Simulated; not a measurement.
# Quasiparticle gap of TeWSe (2H monolayer (Janus)), part 2 of 2

Wanted: the gap of TeWSe (2H monolayer (Janus)) with a many-body correction, and the time that it takes.

HSE06, then G0W0 on it, plane waves, PAW. Known limits of the many-body steps: finite bands, screening cutoff and k mesh; no spin-orbit coupling in G0W0.

So far. Step 2 (The starting point: HSE06): Over mesh and listed points the gap is 1.959 eV, from k = (0.333, 0.333, 0.000) to k = (0.200, 0.200, 0.000). The least direct gap found is 1.964 eV, at k = (0.333, 0.333, 0.000). On the 6×6×1 mesh alone the same run gives 1.964 eV, so that mesh misses an edge of HSE06: 1.964 − 1.959 = +0.005 eV. The program's warnings for this run: xc potential rough in thin density.

In doubt: masses and optical values from hybrid runs of this build are listed as unsure (step 3), which bears on the screening that GW takes from such a start.

### Step 3. The quasiparticle correction

G0W0 replaces the xc potential by a self-energy built once from the orbitals of the start. Levels are corrected in the window of bands that the input names, at points of the mesh.

This step: G0W0 on HSE06, plane waves, PAW; PAW set soft_1.

File input.yaml:

```yaml
crystal:
  lattice:
    - [3.3814410947, 0.0, 0.0]
    - [-1.6907205473, 2.9284138894, 0.0]
    - [0.0, 0.0, 30.2]
  atoms:
    - { symbol: W, position: [0.3333333333, 0.6666666667, 0.5041438532] }
    - { symbol: Se, position: [0.6666666667, 0.3333333333, 0.5577226774] }
    - { symbol: Te, position: [0.6666666667, 0.3333333333, 0.4422773226] }
  periodic: [true, true, false]
kpoints:
  mp_grid: { grid: [6, 6, 1] }
hamiltonian:
  xc: hse06
  pseudopotentials: { kind: paw, paw: { folder: soft_1 } }
scf:
  occupations: { method: fixed }
gw:
  n_empty_bands: 269
  ecut_chi: 54.0
  qp_bands: [v2, c2]
  qp_kpoints: band_edges
  screening: { model: contour_deformation }
```

On the command line:

```console
$ dft run input.yaml --threads 4 --pin off --max-ram 17510MiB --backend cpu --events-out ev --progress --plain --runs-dir out
```

Numbers of over 12 decimals in the logs are rounded to 6 here.

Output:

```text
[...]
Crystal: 3 atoms, lattice volume = 299.048 Å³
Basis set: ecut = 420 eV, 5885 PW (Γ)
Bands: 28, of which v1, the nominal top of the filled ones, is band 23 counted from 1 (22 counted from 0)
Symmetry: 6 space group operations
[...]
k-points: 7 of 36 (time reversal used)
[...]
SCF iter   8: F=-22835.873933 eV  HF=-22835.873964 eV  |F-HF|=3.04e-5  |Δ(HF+E_count)|=   3.94e-4  Δρ=1.26e-4  dr2=5.16e-5  ethr=1.16e-7  ⟨swp⟩=4.3  Hψ=1077  notcnv=0
SCF 1 stopped early in 8 iterations: F = -22835.873933 eV  dr2 = 5.16e-5
[...]
Frozen-core exchange: fock
SCF iter   1: F=—  HF=-22842.740158 eV  |F-HF|=—  |Δ(HF+E_count)|=         —  Δρ=3.22e-3  dr2=6.56e-2  ethr=1.12e-6  ⟨swp⟩=11.7  Hψ=1068  notcnv=0
[...]
SCF iter   6: F=-22842.731208 eV  HF=-22842.731211 eV  |F-HF|=3.09e-6  |Δ(HF+E_count)|=   2.15e-5  Δρ=2.27e-5  dr2=6.50e-6  ethr=1.21e-7  ⟨swp⟩=3.7  Hψ=528  notcnv=0
SCF 2 stopped early in 6 iterations: F = -22842.731208 eV  dr2 = 6.50e-6
hybrid outer 1: dexx = +8.952e-3 eV, tail = 8.39e-5 eV
[...]
Frozen-core exchange: fock
SCF iter   1: F=—  HF=-22842.731390 eV  |F-HF|=—  |Δ(HF+E_count)|=         —  Δρ=2.73e-5  dr2=1.73e-6  ethr=9.12e-7  ⟨swp⟩=3.6  Hψ=452  notcnv=0
[...]
SCF iter   3: F=-22842.731391 eV  HF=-22842.731391 eV  |F-HF|=2.01e-8  |Δ(HF+E_count)|=   1.42e-7  Δρ=3.99e-6  dr2=9.03e-8  ethr=6.29e-11  ⟨swp⟩=3.0  Hψ=979  notcnv=0  defer=1
SCF 3 converged in 3 iterations: F = -22842.731391 eV  dr2 = 9.03e-8
[...]
NSCF: frozen V_eff on 7 k-points
Exchange-term sweep: 0 of 7 (spin, k) points
Exchange-term sweep: 1 of 7 (spin, k) points
Exchange-term sweep: 2 of 7 (spin, k) points
Exchange-term sweep: 3 of 7 (spin, k) points
Exchange-term sweep: 4 of 7 (spin, k) points
Exchange-term sweep: 5 of 7 (spin, k) points
Exchange-term sweep: 6 of 7 (spin, k) points
Exchange-term sweep: 7 of 7 (spin, k) points
G₀W₀ screening: q 1/7
[... further progress lines ...]
[...]
Free energy (F): -22842.731391 eV
Frozen-core exchange: fock
[...]
Internal energy: -22842.731391 eV  (E = F + TS)
E sigma→0 (E₀):  -22842.731391 eV
Fermi energy:    -5.264149 eV
[...]
--- Band table (eV; the first three rows and the last of 7) ---
  k-point 0: bands = [... 19 lower, -7.8188, -6.1988, -6.1988, -5.5901, -1.6492, -1.6492]
  k-point 1: bands = [... 19 lower, -7.6335, -6.7442, -6.5882, -5.7828, -2.5423, -2.0185]
  k-point 2: bands = [... 19 lower, -8.0847, -7.4612, -6.5414, -6.2254, -2.9126, -2.4484]
  k-point 6: bands = [... 19 lower, -9.1922, -9.0314, -7.6902, -5.2641, -3.2998, -2.2554]
  the weakly bound empty levels are not read free of the cell's end (exact_exchange)
  guard bands above this table: 3 of the run's 28 bands. The solve was not asked for them (output.publish_guard_bands: true or output.eigenvalues: true publishes all)
--- G₀W₀: contour deformation, 6 samples at zero and on the imaginary axis and 2 off it, 36 q-points, 269 empty bands' worth ---
  eigenvalues of the whole cell's RPA ε∞ on this k-mesh (on a slab, of 1 + 4πα/V) = 1.1845, 3.7992, 3.7992; static W/v taken at q = 0 is 0.466970
  gw.qp_kpoints: band_edges: 7 of 7 stored k-points solved, in 1 pass; an edge of the gap read off the rows below is read off those points alone
    ik  band        ε_KS         Σx   Σc(E_QP)       V_xc       Z   E_QP_lin       E_QP  E_QP is
     0    22     -6.1988   -19.6468     1.1391   -18.7890  0.7578    -5.9189    -5.9174  root
     0    23     -5.5901   -17.6580     0.9316   -16.8466  0.7563    -5.4702    -5.4699  root
     0    24     -1.6492   -13.5798    -3.4380   -17.5613  0.7532    -1.0973    -1.1057  root
     0    25     -1.6492   -13.5798    -3.4380   -17.5613  0.7532    -1.0973    -1.1057  root
     1    22     -6.5882   -19.2061     1.3174   -18.1598  0.7521    -6.3186    -6.3171  root
     1    23     -5.7828   -18.2279     1.0954   -17.3067  0.7536    -5.6091    -5.6085  root
     1    24     -2.5423   -12.0618    -3.2367   -15.7564  0.7653    -2.0791    -2.0844  root
     1    25     -2.0185   -12.9511    -3.5099   -16.9801  0.7657    -1.4926    -1.4995  root
     2    22     -6.5414   -17.9492     1.3240   -16.8163  0.7443    -6.3512    -6.3503  root
     2    23     -6.2254   -18.2788     1.3793   -17.1076  0.7621    -6.0182    -6.0173  root
     2    24     -2.9126   -12.8293    -3.3824   -16.6781  0.7590    -2.4411    -2.4464  root
     2    25     -2.4484   -14.6995    -3.5256   -18.7580  0.7478    -1.9079    -1.9155  root
     3    22     -6.3862   -17.2739     1.3391   -16.0616  0.7543    -6.2597    -6.2594  root
     3    23     -5.9250   -17.4990     1.3850   -16.2785  0.7716    -5.7610    -5.7605  root
     3    24     -2.4213   -16.0141    -3.8737   -20.4290  0.7372    -1.8719    -1.8801  root
     3    25     -2.3107   -12.8917    -3.7048   -17.0240  0.7486    -1.8780    -1.8833  root
     4    22     -6.8223   -17.4927     1.6841   -15.9256  0.7629    -6.7056    -6.7053  root
     4    23     -5.8776   -18.7293     1.1532   -17.7938  0.7529    -5.6608    -5.6599  root
     4    24     -3.2738   -12.6332    -3.0915   -16.2106  0.7661    -2.7828    -2.7880  root
     4    25     -2.3509   -13.8807    -3.6505   -18.0183  0.7485    -1.8571    -1.8638  root
     5    22     -7.4126   -17.9548     2.0057   -16.0862  0.7507    -7.2761    -7.2756  root
     5    23     -5.7025   -17.8068     0.8743   -17.0938  0.7565    -5.5417    -5.5412  root
     5    24     -2.8474   -13.7188    -3.3447   -17.5542  0.7550    -2.3509    -2.3567  root
     5    25     -2.1364   -15.2560    -3.9800   -19.7431  0.7361    -1.6214    -1.6295  root
     6    22     -7.6902   -18.6282     2.1048   -16.7062  0.7408    -7.5083    -7.5074  root
     6    23     -5.2641   -17.7123     0.4688   -17.3775  0.7569    -5.1304    -5.1301  root
     6    24     -3.2998   -15.0336    -3.3131   -18.9143  0.7517    -2.7251    -2.7322  root
     6    25     -2.2554   -12.4292    -3.4724   -16.3675  0.7629    -1.7841    -1.7895  root
```

It took 5.5 min on 4 threads of Arm Neoverse V1, shared host; peak memory 6.4 GiB.

Numbers from this step:

```
bands summed                                    : 292
plane waves in the screening matrix             : 241
q-points in the mesh                            : 36
G0W0 gap over the corrected points              : 2.342 eV
k of the valence top                            : 0.3333, 0.3333, 0
k of the conduction bottom                      : 0.1667, 0.1667, 0
starting gap on the mesh                        : 1.964 eV
Z at the valence top                            : 0.7569
Z at the conduction bottom                      : 0.7661
least direct G0W0 gap over the corrected points : 2.398 eV
```

Over all 7 irreducible mesh points the G0W0 gap is 2.342 eV, from k = (0.333, 0.333, 0.000) to k = (0.167, 0.167, 0.000). The HSE06 gap of this run on the mesh is 1.964 eV. Other states bound it: the two that bound the G0W0 gap lie 1.990 eV apart in HSE06, so state for state the correction is 2.342 − 1.990 = +0.352 eV, while gap against gap it is 2.342 − 1.964 = +0.378 eV.

Labels follow the order of the start: v1 is the top filled band, c1 the lowest empty one; levels that stay degenerate share a row, the window can cut a multiplet, doubted levels are not marked in this list, bands outside the window were not corrected, and the list may be a part of the corrected levels. Levels before and after the correction, in eV, zero at the valence-band top of each column:

|  | conduction bottom | valence top |
| --- | --- | --- |
| HSE06 | 1.96 | 0.00 |
| G0W0 | 2.34 | 0.00 |

|  | level | occupation | energy (eV) |
| --- | --- | --- | --- |
| HSE06 | (0.167 0.167 0) v2 | 2 | -1.558 |
| HSE06 | (0.167 0.167 0) v1 | 2 | -0.613 |
| HSE06 | (0.167 0.167 0) c1 | 0 | 1.990 |
| HSE06 | (0.167 0.167 0) c2 | 0 | 2.913 |
| HSE06 | (0.333 0.333 0) v2 | 2 | -2.426 |
| HSE06 | (0.333 0.333 0) v1 | 2 | 0.000 |
| HSE06 | (0.333 0.333 0) c1 | 0 | 1.964 |
| HSE06 | (0.333 0.333 0) c2 | 0 | 3.009 |
| G0W0 | (0.167 0.167 0) v2 | 2 | -1.575 |
| G0W0 | (0.167 0.167 0) v1 | 2 | -0.530 |
| G0W0 | (0.167 0.167 0) c1 | 0 | 2.342 |
| G0W0 | (0.167 0.167 0) c2 | 0 | 3.266 |
| G0W0 | (0.333 0.333 0) v2 | 2 | -2.377 |
| G0W0 | (0.333 0.333 0) v1 | 2 | 0.000 |
| G0W0 | (0.333 0.333 0) c1 | 0 | 2.398 |
| G0W0 | (0.333 0.333 0) c2 | 0 | 3.341 |

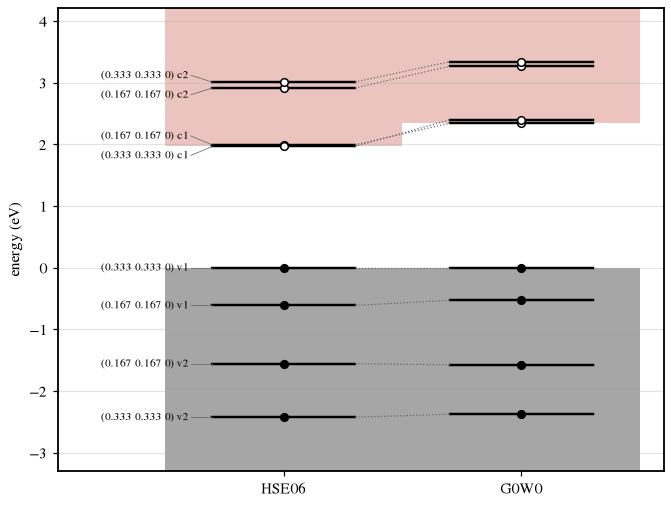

Levels before and after the correction. Shaded: valence and conduction bands. Filled marks are occupied levels, open marks empty ones.

The parts of the quasiparticle energy for the two states that bound the G0W0 gap, in eV on the run's own scale (QP = start + Σx + Σc − Vxc, with Σc at the quasiparticle energy):

| edge | k | band | start | Σx | Σc | Vxc | Z | QP |
| --- | --- | --- | --- | --- | --- | --- | --- | --- |
| valence top | (0.333, 0.333, 0.000) | 23 | −5.264 | −17.712 | 0.469 | −17.378 | 0.757 | −5.130 |
| conduction bottom | (0.167, 0.167, 0.000) | 24 | −3.274 | −12.633 | −3.091 | −16.211 | 0.766 | −2.788 |

For a hybrid start, Vxc holds its share of exact exchange.

### Step 4. Side by side

Each gap is the least one over the points named; times are wall times on shared hosts, not benchmarks. A G0W0 time includes the run's own self-consistent start. Runs with listed points see these and the mesh alone, so an edge that moves elsewhere is missed.

| level | mesh | files, cutoff | bands summed, screening | points | gap (eV) | valence top | conduction bottom | least direct gap (eV) | time |
| --- | --- | --- | --- | --- | --- | --- | --- | --- | --- |
| HSE06 | 6×6×1 | soft_1 PAW, 420 eV | - | mesh and listed points | 1.959 | (0.333, 0.333, 0.000) | (0.200, 0.200, 0.000) | 1.964 | 80 s |
| G0W0@HSE06 | 6×6×1 | soft_1 PAW, 420 eV | 292, 54 eV | all 7 irreducible mesh points | 2.342 | (0.333, 0.333, 0.000) | (0.167, 0.167, 0.000) | 2.398 | 5.5 min |

### Step 5. What came out

```yaml
hse06_gap_over_mesh_and_listed_points: 1.959 eV, from k = (0.333, 0.333, 0.000) to k = (0.200, 0.200, 0.000)
g0w0_hse06_gap_over_all_7_irreducible_mesh_points: 2.342 eV, from k = (0.333, 0.333, 0.000) to k = (0.167, 0.167, 0.000)
gw_settings: 6×6×1 mesh, 269 empty bands, screening to 54 eV, PAW set soft_1 files
known_limits: finite bands, screening cutoff and k mesh; no spin-orbit coupling in G0W0
```

What this shows: Over all 7 irreducible mesh points the G0W0 gap is 2.342 eV, from k = (0.333, 0.333, 0.000) to k = (0.167, 0.167, 0.000). The HSE06 gap of this run on the mesh is 1.964 eV. Other states bound it: the two that bound the G0W0 gap lie 1.990 eV apart in HSE06, so state for state the correction is 2.342 − 1.990 = +0.352 eV, while gap against gap it is 2.342 − 1.964 = +0.378 eV. The valence state moves by −5.130 − (−5.264) = +0.134 eV and the conduction state by −2.788 − (−3.274) = +0.486 eV, on the run's own scale; how far single levels stand from their limit in bands is not shown. Over mesh and listed points, HSE06 puts the conduction bottom at k = (0.200, 0.200, 0.000), where no G0W0 correction was computed. The G0W0 gap over the whole zone is therefore not known from this run; at its settings it can only be equal to or under the 2.342 eV found, and no correction is carried over from another point. For the start itself the gap is 1.959 eV over mesh and listed points and 1.964 eV on the mesh of the G0W0 run. No second run with other bands and screening cutoff is shown, so the distance to the basis limit is not known. On another start, G0W0@PBEsol runs of this series (6×6×1 mesh, soft_1 PAW; not shown as steps) give 2.021 eV with 118 bands and 27 eV, 2.075 eV with 292 bands and 54 eV and 2.087 eV with 602 bands and 90 eV. G0W0 on other starts in this series, not shown as steps and not all at these settings: 2.075 eV on PBEsol (6×6×1, soft_1 PAW, 292 bands, 54 eV). Two runs of this series at another level, not shown as steps, test spin-orbit coupling. PBEsol+SOC against PBEsol: 1.163 − 1.496 = −0.333 eV. The runs also differ in mesh (6×6×1 and 9×9×1), so how much of this comes from spin-orbit coupling alone is not known. What spin-orbit coupling does to the G0W0 levels was not computed, so no sum with the G0W0 gap is formed. The G0W0 runs are scalar-relativistic. No pair of G0W0 runs that differ in the mesh alone is shown (6×6×1 is a supercell whose nearest images lie 20 Å apart), so the error from the mesh is not known here. G0W0 is shown with one set of atomic data (soft_1 PAW), so the error from the files is not known here.

[Paths, hosts, dates, memory and timing lines, banners, echoed tables and standing remarks are left out of the program output.]

[Logs are printed without paths, hosts, clocks, repeated set-up lines and the standing remarks that a program may print on its own settings, such as how far it seeks lower states.]

[Runs of the session that timed out or met a known fault of the program may be left out.]

[Cells called generated may have been cut or substituted from an entry of the Crystallography Open Database or the Materials Project.]

[Hosts, paths, dates, database ids (printed as entryN), source tags and the programs' standing remarks are cut or masked in the printed files.]
